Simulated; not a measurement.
# λ, α²F and ρ(T) of Ag-Pt-Ag stack of (100) layers

Wanted: the electron–phonon coupling λ, α²F(ω) and the phonon-limited resistivity of Ag-Pt-Ag stack of (100) layers, on meshes from cheap to dear.

Method: DFT LDA, scalar-relativistic, plane waves, PAW.

**1. Starting point**

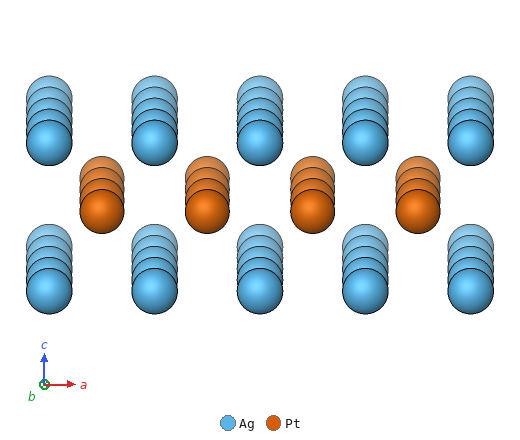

The starting structure, seen nearly edge on (silver blue, platinum orange). 4×4×1 cells are drawn. Some periodic images of atoms are drawn too.

The cell holds 3 atoms: 2 Ag and 1 Pt. Its edges and angles: a = 2.772 Å, b = 2.772 Å, c = 14.920 Å, α = 90.0°, β = 90.0°, γ = 90.0°. Vacuum lies along c.

**2. Relaxation**

Lattice constant and positions set the bands and the force constants, so the cell is relaxed first.

Input file input.yaml:

```yaml
crystal:
  lattice:
    - [2.77186, 0.0, 0.0]
    - [0.0, 2.77186, 0.0]
    - [0.0, 0.0, 14.92]
  atoms:
    - { symbol: Ag, position: [0.0, 0.0, 0.36863271] }
    - { symbol: Pt, position: [0.5, 0.5, 0.5] }
    - { symbol: Ag, position: [0.0, 0.0, 0.63136729] }
  periodic: [true, true, false]
kpoints:
  mp_grid: { grid: [10, 10, 1] }
hamiltonian:
  xc: lda
scf:
  occupations: { method: gaussian, width: 0.1 }
output:
  forces: true
  stress: true
  eigenvalues: true
  write_density: true
  write_potential: true
  elf: true
  volumetric_format: npy
relax:
  adjacent_minimum: "off"
  f_tol: 0.005
  max_steps: 80
  cell: { stress_2d_tol: 0.02 }
```

Launch:

```sh
$ dft run input.yaml --threads 8 --pin off --max-ram 16384MiB --backend cpu --events-out ev --progress --plain --runs-dir out
```

Numbers of over 12 decimals in the logs are rounded to 6 here.

What it wrote:

```text
Warning: crystal.periodic: the lattice vector that does not repeat stood 0.000° off the slab's normal, 14.920 Å along it as the deck builds it. The run solves the slab on a vector along the normal, 31.640 Å long, with every atom where it was (on the deck's vector they left 11.00 Å outside them, and the widest stretch free of ions among them is 1.96 Å). A fractional position that the run reports is one of the run's ce [...]
crystal.periodic: the lattice vector that does not repeat stood 0.000° off the slab's normal, 14.920 Å along it as the deck builds it. The run solves the slab on a vector along the normal, 31.640 Å long, with every atom where it was (on the deck's vector they left 11.00 Å outside them, and the widest stretch free of ions among them is 1.96 Å). A fractional position that the run reports is one of the run's cell, which [...]
Engine: dft, aarch64-unknown-linux-gnu
Pseudopotentials: kind: paw
Pseudopotential: Ag, paw, valence charge 19, recommended cutoff 420 eV (normal), Ag.paw
Pseudopotential: Pt, paw, valence charge 18, recommended cutoff 420 eV (normal), Pt.paw
Functional definition: SPW92
  exchange = slater_x
  correlation = pw_c
Crystal: 3 atoms, lattice volume = 243.097 Å³
Basis set: ecut = 420 eV, 4845 PW (Γ)
Bands: 34, of which v1, the nominal top of the filled ones, is band 28 counted from 1 (27 counted from 0)
Symmetry: 16 space group operations
Space group: P4/mmm (ITA 123), of the structure as read, at distance tolerance 6.2e-5 Å
k-points: 21 of 100
Non-local potential: Ag, projectors of the file, l = 0: 3, l = 1: 2, l = 2: 2, l = 3: 1
Non-local potential: Pt, projectors of the file, l = 0: 3, l = 1: 2, l = 2: 2, l = 3: 1
PAW form: soft (Blöchl's): semilocal exchange-correlation on the pseudo side does not see the compensation charge
PAW frozen core: Ag, regenerated for the run's functional, and the local potential with it (the file was generated under x = pbe(κ = 0.804, μ = 0.219515), c = pbe(β = 0.066725))
PAW frozen core: Pt, regenerated for the run's functional, and the local potential with it (the file was generated under x = pbe(κ = 0.804, μ = 0.219515), c = pbe(β = 0.066725))
PAW one-centre angular grid: Ag, 590 points (default); XC on 64 Gauss nodes
PAW one-centre angular grid: Pt, 590 points (default); XC on 64 Gauss nodes
Initial density: superposition of atomic densities (neutral atoms: chi_scale 0, normalization atom), corrected by the library's trained network
Initial wavefunctions: pseudopotential atomic-orbital guess
Functional: x = slater, c = lda
SCF iter   1: F=—  HF=-27159.926686 eV  |F-HF|=—  |Δ(HF+E_count)|=         —  Δρ=5.19e-3  dr2=5.30e-2  ethr=1.77e-3  ⟨swp⟩=14.5  Hψ=5338  notcnv=0  defer=1
preconditioner: auto → LDOS  [metal: Δε(μ)=0.070 eV  Ē_g=8.508 eV  σ=0.100 eV  W_gap=0.36  n_scr=20 (ndim 8)  ℏωp=13.5 eV  f_vac=0.756  D(μ)=1.39/eV (n_scr^D=10)  β→1.0]
SCF iter   2: F=—  HF=-27159.945385 eV  |F-HF|=—  |Δ(HF+E_count)|=   1.87e-2  Δρ=7.08e-3  dr2=1.01e-1  ethr=9.46e-5  ⟨swp⟩=3.3  Hψ=1969  notcnv=0  defer=28
SCF iter   3: F=—  HF=-27159.916061 eV  |F-HF|=—  |Δ(HF+E_count)|=   2.93e-2  Δρ=7.31e-4  dr2=1.45e-3  ethr=9.46e-5  ⟨swp⟩=2.5  Hψ=1472  notcnv=0  defer=28
SCF iter   4: F=—  HF=-27159.915435 eV  |F-HF|=—  |Δ(HF+E_count)|=   6.25e-4  Δρ=1.77e-4  dr2=2.70e-4  ethr=2.58e-6  ⟨swp⟩=4.1  Hψ=1852  notcnv=0  defer=28
SCF iter   5: F=—  HF=-27159.915403 eV  |F-HF|=—  |Δ(HF+E_count)|=   3.19e-5  Δρ=8.24e-5  dr2=2.17e-5  ethr=4.82e-7  ⟨swp⟩=2.8  Hψ=1325  notcnv=0  defer=28
SCF iter   6: F=—  HF=-27159.915386 eV  |F-HF|=—  |Δ(HF+E_count)|=   1.74e-5  Δρ=1.45e-5  dr2=1.07e-6  ethr=3.87e-8  ⟨swp⟩=3.9  Hψ=1723  notcnv=0  defer=27
iter 7 did not close the SCF: its close was put off until two iterations running show no level that it waits for move by more than its bar (scf_convergence_deferred on its scf_iter line)
SCF iter   7: F=-27159.915386 eV  HF=-27159.915386 eV  |F-HF|=2.86e-8  |Δ(HF+E_count)|=   1.25e-7  Δρ=6.64e-6  dr2=8.78e-8  ethr=1.79e-10  ⟨swp⟩=25.7  Hψ=9229  notcnv=0
iter 8 did not close the SCF: its close was put off until two iterations running show no level that it waits for move by more than its bar (scf_convergence_deferred on its scf_iter line)
SCF iter   8: F=-27159.915386 eV  HF=-27159.915386 eV  |F-HF|=1.95e-9  |Δ(HF+E_count)|=   2.48e-8  Δρ=7.62e-7  dr2=1.05e-9  ethr=1.57e-10  ⟨swp⟩=13.7  Hψ=6354  notcnv=0
SCF iter   9: F=-27159.915386 eV  HF=-27159.915386 eV  |F-HF|=2.55e-11  |Δ(HF+E_count)|=   2.21e-9  Δρ=1.52e-7  dr2=2.43e-11  ethr=1.88e-12  ⟨swp⟩=10.0  Hψ=5220  notcnv=0
SCF 1 converged in 9 iterations: F = -27159.915386 eV  dr2 = 2.43e-11
  greatest PAW one-centre occupation: 1.002 electrons in one spin orbital (limit 2), on the Ag atom at site 2 (counted from 0), in its partial waves of l = 0
relax step   1: F+E_penalty+E_count = -27159.91538615 eV  Δ(F+E_penalty+E_count) = +0.000e0 eV  max|allowed force component| = 9.857e-2 eV/Å  Δτ_max = 0.0000 Å  P = -2.982 N/m  Ω = 243.097 Å³  fix = [c, alpha, beta]  reactions: c -0.000 N/m  (9 SCF iters, dr2 threshold 1.00e-7 eV, accepted)
Crystal: 3 atoms, lattice volume = 233.263 Å³
Basis set: ecut = 420 eV, 4653 PW (Γ)
Initial density: handed on by an earlier stage of this run
Initial wavefunctions: those handed on with the density
iter 1 solved again at ethr=4.45e-5 eV; its pass at ethr=3.10e-3 eV (dr2=2.49e-2 eV) is discarded
SCF iter   1: F=—  HF=-27159.970410 eV  |F-HF|=—  |Δ(HF+E_count)|=         —  Δρ=2.85e-3  dr2=2.43e-2  ethr=4.45e-5  ⟨swp⟩=3.2  Hψ=5262  notcnv=0
preconditioner: auto → LDOS  [insulator: Δε(μ)=0.178 eV  Ē_g=8.684 eV  σ=0.100 eV  W_gap=0.59  n_scr=20 (ndim 8)  ℏωp=13.8 eV  f_vac=0.753  D(μ)=1.17/eV (n_scr^D=8)  ε∞_Penn≈3.5  β→1.0]
SCF iter   2: F=—  HF=-27159.968972 eV  |F-HF|=—  |Δ(HF+E_count)|=   1.44e-3  Δρ=2.50e-3  dr2=1.32e-2  ethr=4.35e-5  ⟨swp⟩=3.1  Hψ=1633  notcnv=0
SCF iter   3: F=—  HF=-27159.965004 eV  |F-HF|=—  |Δ(HF+E_count)|=   3.97e-3  Δρ=5.95e-4  dr2=8.07e-4  ethr=2.35e-5  ⟨swp⟩=3.0  Hψ=1642  notcnv=0
SCF iter   4: F=—  HF=-27159.964775 eV  |F-HF|=—  |Δ(HF+E_count)|=   2.29e-4  Δρ=8.69e-5  dr2=1.50e-5  ethr=1.44e-6  ⟨swp⟩=3.3  Hψ=1529  notcnv=0
SCF iter   5: F=—  HF=-27159.964784 eV  |F-HF|=—  |Δ(HF+E_count)|=   8.19e-6  Δρ=2.78e-5  dr2=3.63e-6  ethr=2.67e-8  ⟨swp⟩=3.5  Hψ=1698  notcnv=0
iter 6 did not close the SCF: its close was put off until two iterations running show no level that it waits for move by more than its bar (scf_convergence_deferred on its scf_iter line)
[...]
SCF iter   7: F=-27159.963789 eV  HF=-27159.963789 eV  |F-HF|=1.65e-7  |Δ(HF+E_count)|=   1.38e-6  Δρ=2.79e-6  dr2=1.60e-8  ethr=2.86e-10  ⟨swp⟩=14.5  Hψ=7013  notcnv=0
SCF iter   8: F=-27159.963789 eV  HF=-27159.963789 eV  |F-HF|=4.32e-9  |Δ(HF+E_count)|=   1.67e-7  Δρ=7.03e-7  dr2=1.49e-9  ethr=2.86e-11  ⟨swp⟩=12.0  Hψ=6082  notcnv=0
SCF 3 converged in 8 iterations: F = -27159.963789 eV  dr2 = 1.49e-9
relax step   3: F+E_penalty+E_count = -27159.96378920 eV  Δ(F+E_penalty+E_count) = +9.949e-4 eV  max|allowed force component| = 1.985e-1 eV/Å  Δτ_max = 0.0793 Å  P = -1.039 N/m  Ω = 228.785 Å³  energy of the carried Pulay correction = +5.377e-4 eV  fix = [c, alpha, beta]  (8 SCF iters, dr2 threshold 3.00e-7 eV, rejected (line search))
[...]
relax step   4: F+E_penalty+E_count = -27159.97102127 eV  Δ(F+E_penalty+E_count) = -6.237e-3 eV  max|allowed force component| = 1.698e-2 eV/Å  Δτ_max = 0.0386 Å  P = +0.192 N/m  Ω = 229.125 Å³  energy of the carried Pulay correction = +5.245e-4 eV  fix = [c, alpha, beta]  reactions: c +0.000 N/m  (11 SCF iters, accepted)
[...]
relax step   5: F+E_penalty+E_count = -27159.97106941 eV  Δ(F+E_penalty+E_count) = -4.814e-5 eV  max|allowed force component| = 5.795e-3 eV/Å  Δτ_max = 0.0019 Å  P = -0.066 N/m  Ω = 229.444 Å³  energy of the carried Pulay correction = +5.122e-4 eV  fix = [c, alpha, beta]  reactions: c -0.000 N/m  (6 SCF iters, dr2 threshold 4.77e-8 eV, accepted)
[...]
relax step   6: F+E_penalty+E_count = -27159.97108068 eV  Δ(F+E_penalty+E_count) = -1.127e-5 eV  max|allowed force component| = 2.879e-5 eV/Å  Δτ_max = 0.0005 Å  P = -0.000 N/m  Ω = 229.362 Å³  energy of the carried Pulay correction = +5.154e-4 eV  fix = [c, alpha, beta]  reactions: c -0.000 N/m  (4 SCF iters, dr2 threshold 5.61e-9 eV, accepted)
Initial wavefunctions: pseudopotential atomic-orbital guess (no wavefunctions were taken with the density)
iter 1 solved again at ethr=1.50e-6 eV; its pass at ethr=3.10e-3 eV (dr2=8.39e-4 eV) is discarded
SCF iter   1: F=—  HF=-27159.970262 eV  |F-HF|=—  |Δ(HF+E_count)|=         —  Δρ=5.16e-5  dr2=8.85e-7  ethr=1.50e-6  ⟨swp⟩=5.2  Hψ=8035  notcnv=0
eigensolver tolerance schedule: the retry pair's looser diagonalisation over-reported the residual by 947.03 of it (diagonalisation noise at 0.84 of the residual, at the tolerance the schedule requests for it); recorded, not acted on — ethr = c·dr2/N_el stays at c = 1.0e-1
preconditioner: auto → LDOS  [metal: Δε(μ)=0.062 eV  Ē_g=8.819 eV  σ=0.100 eV  W_gap=0.33  n_scr=20 (ndim 8)  ℏωp=13.9 eV  f_vac=0.750  D(μ)=0.97/eV (n_scr^D=8)  β→1.0]
SCF iter   2: F=—  HF=-27159.970443 eV  |F-HF|=—  |Δ(HF+E_count)|=   1.81e-4  Δρ=2.16e-5  dr2=8.37e-7  ethr=1.58e-9  ⟨swp⟩=4.6  Hψ=2316  notcnv=0
SCF iter   3: F=—  HF=-27159.970443 eV  |F-HF|=—  |Δ(HF+E_count)|=   1.78e-7  Δρ=1.36e-5  dr2=3.61e-7  ethr=1.49e-9  ⟨swp⟩=3.0  Hψ=1504  notcnv=0
SCF iter   4: F=—  HF=-27159.970443 eV  |F-HF|=—  |Δ(HF+E_count)|=   5.78e-8  Δρ=5.34e-6  dr2=5.00e-8  ethr=6.45e-10  ⟨swp⟩=3.2  Hψ=1409  notcnv=0
SCF iter   5: F=—  HF=-27159.970443 eV  |F-HF|=—  |Δ(HF+E_count)|=   8.86e-9  Δρ=9.04e-7  dr2=2.18e-9  ethr=8.93e-11  ⟨swp⟩=3.1  Hψ=1519  notcnv=0
SCF iter   6: F=—  HF=-27159.970443 eV  |F-HF|=—  |Δ(HF+E_count)|=  5.64e-10  Δρ=1.84e-7  dr2=7.62e-11  ethr=3.89e-12  ⟨swp⟩=4.1  Hψ=1802  notcnv=0
SCF iter   7: F=—  HF=-27159.970443 eV  |F-HF|=—  |Δ(HF+E_count)|=  1.46e-11  Δρ=4.13e-8  dr2=2.88e-12  ethr=1.00e-12  ⟨swp⟩=1.9  Hψ=942  notcnv=0
SCF iter   8: F=-27159.970443 eV  HF=-27159.970443 eV  |F-HF|=6.55e-11  |Δ(HF+E_count)|=  1.02e-10  Δρ=3.50e-8  dr2=2.20e-12  ethr=1.00e-12  ⟨swp⟩=14.7  Hψ=5183  notcnv=0
SCF 7 converged in 8 iterations: F = -27159.970443 eV  dr2 = 2.20e-12
relax step   7: F+E_penalty+E_count = -27159.97044288 eV  Δ(F+E_penalty+E_count) = +6.378e-4 eV  max|allowed force component| = 8.065e-6 eV/Å  Δτ_max = 0.0000 Å  P = +0.007 N/m  Ω = 229.362 Å³  fix = [c, alpha, beta]  reactions: c +0.000 N/m  stress off target by 7.00e-3 N/m on what of the cell is left free  SCF on the basis re-selected at this cell (its energy is not comparable with the rows above)  (8 SCF iters)
basis re-selected at this cell: Δ(F+E_penalty+E_count) = +6.378e-4 eV, ΔP = +0.007 N/m vs the last step (what re-selecting the basis moved, of the pressure what is left beyond the Pulay correction that the steps carried, after the strain that the cell walked since its last selection, with what the two solves' SCF thresholds leave and, on support functions, any second-order correction that the steps lacked; it is no measure of the basis error at this ecutwfc). The dense FFT grid was sized anew with the basis: this SCF ran on 18×18×216 points, the steps before it on 20×20×216, so part of this shift can come from that change (see relax.cell in the input reference). [rest of the remark cut]
WARN: The output density's exchange-correlation potential varies sharply where the density is thin. Do not read a vacuum level from v_tot or v_xc, or from such a field of the output density. On a cell that repeats whose density bears no net charge and no dipole along the vacuum's axis use v_es (v_loc + v_h of the components); under efield.dipole_correction with no amplitude use v_es + v_field, which holds any externa [...]
SCF converged after 8 iterations
Free energy (F): -27159.970443 eV
Harris-Foulkes:  -27159.970443 eV  (|F-HF|=6.55e-11)
Internal energy: -27159.965608 eV  (E = F + TS)
E sigma→0 (E₀):  -27159.968025 eV
Entropy (-TS):   -0.004835 eV (-1.612 meV/atom)
Fermi energy:    -5.043210 eV
--- Per-component energies (eV) ---
  E_band       = -1937.598910
  E_kinetic    = 1696.803531
  E_local      = -236889.206937  (includes V_loc(G=0)·N_el)
  E_nonlocal   = 381.556332
  E_hartree    = 117384.091921
  E_xc         = -627.442508
  E_vxc        = -771.547217  (∫ρ·V_xc dr)
  E_paw        = -16719.613230  (= ΣΔE_a)
  E_vpaw       = -1123.389366  (= ΣTr[D̂ρ^β])
  E_aug_tail   = 0.000685  (compensation charges beyond the density's cutoff)
  E_ewald      = 107611.931113
  E_core_change = 1.913484  (= ΣΔE_core)
  E_smearing   = -0.004835  (= −TS)
  E_closure    = -0.000000  (closes the sum)
  Σ components = -27159.970443   (vs F -27159.970443, Δ=0.00e0)
--- Forces (eV/Å), atoms counted from 1 ---
  atom   1  Ag     0.00000000     0.00000000     0.00000807
  atom   2  Pt     0.00000000     0.00000000     0.00000000
  atom   3  Ag     0.00000000     0.00000000    -0.00000807
  max |Σ_I F_I| component: 1.69e-21 eV/Å
--- 2D stress c σ (N/m, compression-positive) ---
        0.007000       0.000000      -0.000000
        0.000000       0.007000      -0.000000
       -0.000000      -0.000000       0.000000
  P = ½ c Tr σ = 0.0070 N/m
--- Band table (eV; the first three rows and the last of 21) ---
  k-point 0: bands = [... 24 lower, -7.7554, -7.7235, -5.8237, -5.7339, -5.7339, -4.9911, -4.0126, -0.2648 (-0.2821°), ... 2 higher]
  k-point 1: bands = [... 24 lower, -7.8639, -7.8521, -6.1344, -5.7060, -5.4694, -5.1813, -3.2857, -0.0680 (-0.0842°), ... 2 higher]
  k-point 2: bands = [... 24 lower, -8.1364, -7.8016, -6.4145, -5.6578, -5.6260, -4.6454, -1.9810, 0.5171 (0.5038°), ... 2 higher]
  k-point 20: bands = [... 24 lower, -6.8665, -5.8911, -3.6117, -1.2871, -1.2871, 1.9625, 1.9625, 3.7778, ... 2 higher]
  ° read free of the cell's end (the report's vacuum.weakly_bound_levels)
--- Relaxed structure (6 steps of the walk, 5 accepted, 1 SCFs on fresh bases) ---
  F+E_penalty+E_count = -27159.97044288 eV   max|allowed force component| = 8.065e-6 eV/Å   (the final SCF, on the basis selected at the relaxed cell)
  cell:  # Å, volume = 229.3617 Å³
    - [2.692416, 0, 0]
    - [0, 2.692416, 0]
    - [0, 0, 31.640000]
  atoms:
    - { symbol: Ag, position: [0, 0, 0.170631] }
    - { symbol: Pt, position: [0.500000, 0.500000, 0.235777] }
    - { symbol: Ag, position: [0, 0, 0.300924] }
```

Elapsed: 12 s, on 8 threads of Arm Neoverse V2, shared host; peak memory 0.75 GiB; 84 s of CPU time.

Step by step:

```
step  energy less that of the first step (eV)  largest force component (eV/Å)  volume (Å³)
   1                                   0.0000                          0.0986       243.10
   2                                  -0.0494                          0.0887       233.26
   3                                  -0.0484                          0.1985       228.78
   4                                  -0.0556                          0.0170       229.13
   5                                  -0.0557                          0.0058       229.44
   6                                  -0.0557                          0.0000       229.36
  7*                                  -0.0551                          0.0000       229.36
```

Relaxation steps marked * repeat the geometry before them on a plane-wave basis chosen anew for their cell, so energy and pressure can jump there. Relaxation step 3 was tried and not accepted.

The run keeps the 16 symmetry operations that it works with, so distortions that break them were not tested.

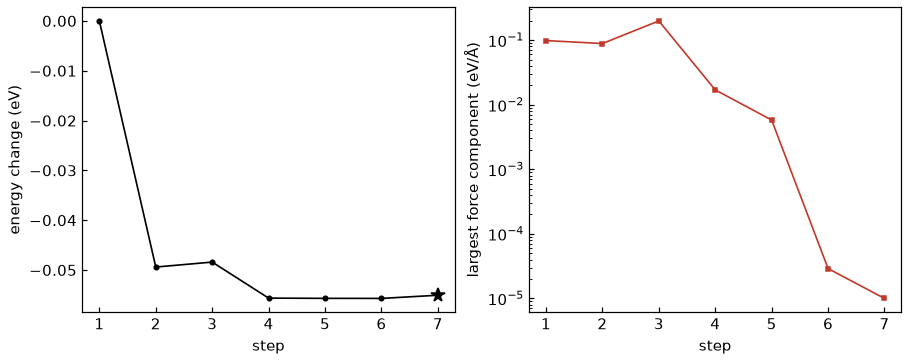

Energy and largest force along the relaxation. Stars mark steps on a basis chosen anew.

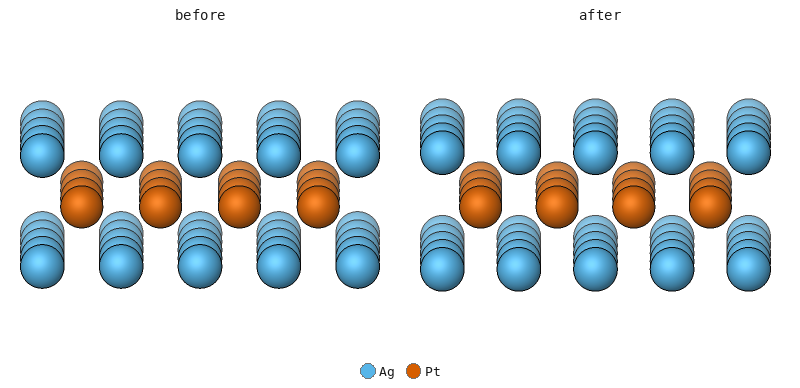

Before and after, at one scale.

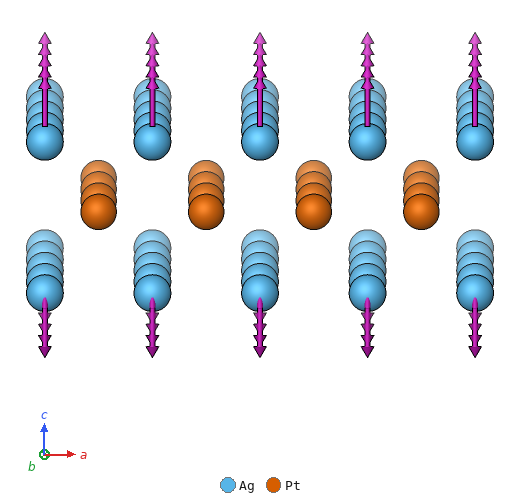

Displacements in the relaxation, exaggerated, measured against the changing cell; the longest in the cell stands for 0.10 Å. 4×4×1 cells are drawn. Some periodic images of atoms are drawn too.

| cell as run | before | after | change |
| --- | --- | --- | --- |
| a (Å) | 2.772 | 2.692 | -2.9 % |
| b (Å) | 2.772 | 2.692 | -2.9 % |

The atoms that moved most (Å, along periodic axes as changes of fractional coordinates times the final cell, across vacuum about the mean position):

```csv
atom,dx,dy,dz,length
Ag1,0.000,0.000,-0.101,0.101
Ag3,0.000,0.000,0.101,0.101
```

The relaxed structure:

```xyz
3
Lattice="2.6924 0.0000 0.0000 0.0000 2.6924 0.0000 0.0000 0.0000 31.6400" Properties=species:S:1:pos:R:3
Ag    0.0000    0.0000    5.3988
Pt    1.3462    1.3462    7.4600
Ag    0.0000    0.0000    9.5212
```

Numbers from this step:

```yaml
metallic_on_mesh: yes
gap_on_the_k_mesh: 0 eV
```

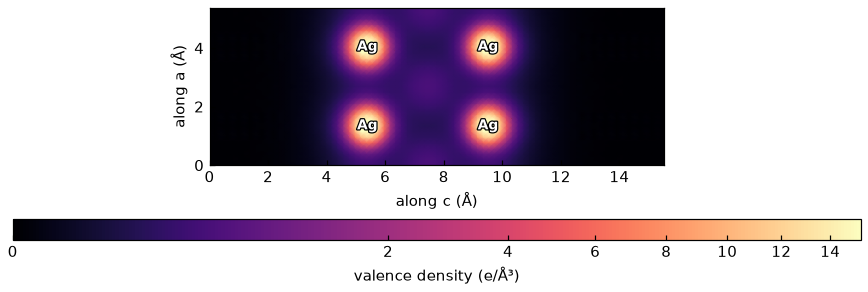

Valence density in the ca plane at fractional y = 0.000, with atoms of Ag within 0.2 Å of it. It is the smooth field of the valence electrons, not physical close to the nuclei. The map starts off the cell's origin, so that atoms lie inside it. The colour scale is stretched toward low values. The far vacuum is left out of the map.

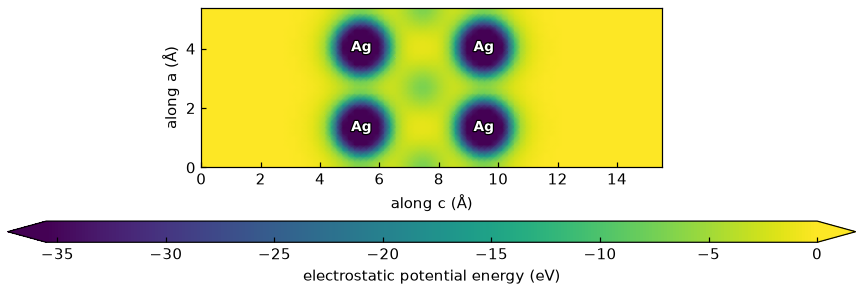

Electrostatic potential energy in the ca plane at fractional y = 0.000, with atoms of Ag within 0.2 Å of it. With pseudopotentials it is smooth inside the atoms' cores, unlike the true potential. The map starts off the cell's origin, so that atoms lie inside it. The far vacuum is left out of the map.

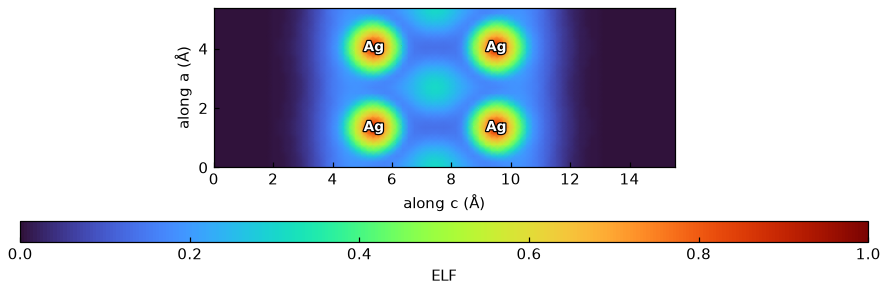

ELF in the ca plane at fractional y = 0.000, with atoms of Ag within 0.2 Å of it. It is the smooth field of the valence electrons, not physical close to the nuclei. The map starts off the cell's origin, so that atoms lie inside it. The far vacuum is left out of the map.

The cell shrank by 2.9 % in its periodic edges. From the first step to the last the energy fell by 0.055 eV, across changes of basis, and the largest move was 0.10 Å (Ag1 and 1 other atom alike).

(Continued in part 2 of 3.)

[Logs are printed without paths, hosts, clocks, repeated set-up lines and the standing remarks that a program may print on its own settings, such as how far it seeks lower states.]

[Hosts, paths, dates, database ids (printed as entryN), source tags and the programs' standing remarks are cut or masked in the printed files.]
